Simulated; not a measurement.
# C₂H₅FZn: a changed input and its effect

System: C₂H₅FZn, SMILES [CH3][Zn][CH2]F.
Method of the first run: RKS wB97X-V/def2-TZVPP.

The geometry comes from this level: PBE0-D4/def2-TZVP. Text and figures count atoms from 1; the logs count them from 0 in places.

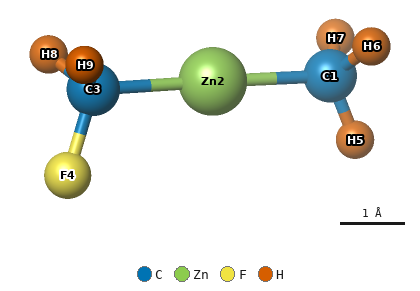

Fig. 1: The structure as given in the input (ball-and-stick view, seen at a tilt; atoms are numbered from 1 in the order of the input). Sticks mark near contacts.

**The input, the first run**
```yaml
crystal:
  periodic: [false, false, false]
  atoms:
    - {symbol: C, position_ang: [-0.616732, 1.539701, -1.050127]}
    - {symbol: Zn, position_ang: [-0.025257, 0.039456, 0.025964]}
    - {symbol: C, position_ang: [0.592087, -1.499401, 1.093389]}
    - {symbol: F, position_ang: [1.348350, -2.356274, 0.277102]}
    - {symbol: H, position_ang: [-0.243606, 1.455211, -2.074001]}
    - {symbol: H, position_ang: [-0.255495, 2.485194, -0.637555]}
    - {symbol: H, position_ang: [-1.707918, 1.586169, -1.092653]}
    - {symbol: H, position_ang: [-0.232827, -2.089863, 1.506556]}
    - {symbol: H, position_ang: [1.229897, -1.206392, 1.934325]}
basis:
  gaussian: {orbitals: def2-TZVPP}
hamiltonian: {xc: {name: wB97X-V}}
output: {orbitals: {seedname: orbitals}}
```

Command:
```bash
dft run in.yaml --threads 4 --pin off --events-out ev --progress --plain --max-ram 10444MiB
```

Hardware: 4 threads of Intel Xeon, 163 GiB of memory available, shared host.

**Output (the first run)**
```
Functional definition: wB97X-V
  parameter omega = 0.3/bohr
  parameter cx = 0.167
  parameter cx1 = 0.603
  parameter cx2 = 1.194
  parameter css0 = 0.556
  parameter css1 = -0.257
  parameter cos0 = 1.219
  parameter cos1 = -1.850
  parameter b = 6.0
  parameter c = 0.01
  exchange = spin_sum(e_x_unif_sr(omega)*poly(b97_u_x, 1 - cx, cx1, cx2)) + cx*exact_x_sr(omega) + exact_x_lr(omega)
  correlation = spin_sum(e_c_pw_same_spin*poly(b97_u_same, css0, css1))
      + integral(e_c_pw_opposite_spin*poly(b97_u_opposite, cos0, cos1)) + vv10(b, c)
1347 factors; their error is unknown
278 factors; integrals over basis functions are off by at most 1.3e-5 eV
mean field evaluation 1: about -53282.7603 eV, gradient 5.4e1 eV
mean field evaluation 2: about -53283.1129 eV, gradient 6.8e1 eV
mean field evaluation 4: about -53287.4934 eV, gradient 2.1e0 eV
mean field evaluation 8: about -53287.5106 eV, gradient 5.3e-2 eV
mean field evaluation 16: about -53287.5581 eV, gradient 1.2e-4 eV
mean field -53287.55808813 eV, -1958.2816401345 hartree, gradient 4.1e-5 eV, S^2 0.000000; 0 other end points of the search recorded, 0 dependent functions left out
reference -53287.55808601 eV, -1958.2816400566 hartree; 28, 28 occupied and 199, 199 virtual orbitals, 1347 factors
Total energy: -53287.55808601 eV, -1958.2816400566 hartree
```

For the second run the input was changed thus:
```diff
-hamiltonian: {xc: {name: wB97X-V}}
+hamiltonian: {xc: pbe0, dispersion: d4}
```

Predict how the results change.

The total energies belong to different models, so their difference says nothing on which is more stable or more accurate. The HOMO goes from −9.43 to −7.09 eV. The LUMO goes from 1.35 to −0.38 eV.

**Output (the second run)**
```
Functional definition: PBE0
  parameter a = 0.25
  parameter kappa = 0.804
  parameter beta = 0.06672455060314922
  exchange = (1 - a)*pbe_x(kappa = kappa, mu = beta*pi^2/3) + a*exact_x
  correlation = pbe_c(beta = beta)
1395 factors; their error is unknown
mean field evaluation 1: about -53271.7872 eV, gradient 7.2e1 eV
mean field evaluation 2: about -53264.9727 eV, gradient 1.1e2 eV
mean field evaluation 4: about -53281.5086 eV, gradient 4.3e0 eV
mean field evaluation 8: about -53281.6263 eV, gradient 3.9e-1 eV
mean field evaluation 16: about -53281.6265 eV, gradient 2.4e-5 eV
mean field -53281.62651318 eV, -1958.0636587758 hartree, gradient 2.4e-5 eV, S^2 0.000000; 0 other end points of the search recorded, 0 dependent functions left out
reference -53281.62654658 eV, -1958.0636600033 hartree; 28, 28 occupied and 199, 199 virtual orbitals, 1395 factors
Total energy: -53281.72589445 eV, -1958.0673109701 hartree
```

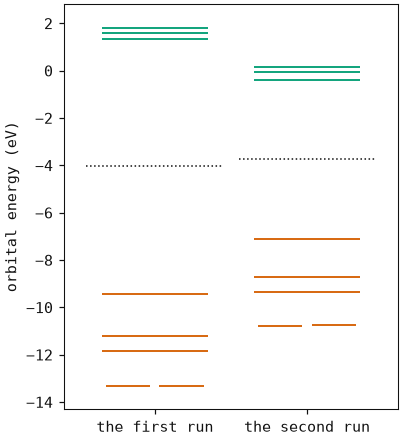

Fig. 2: The five highest filled and three lowest empty orbital energies of the two runs; the dotted lines part filled from empty levels. The HOMO–LUMO gap is 10.78 eV in the first run and 6.71 eV in the second run.

**The two runs side by side**

| quantity | the first run | the second run |
| --- | --- | --- |
| outcome | converged | converged |
| total energy (hartree) | −1958.281640 | −1958.067311 |
| HOMO (eV) | −9.43 | −7.09 |
| LUMO (eV) | 1.35 | −0.38 |
| basis functions | 227 | 227 |
| wall time (shared host) | 4.3 s | 1.7 s |
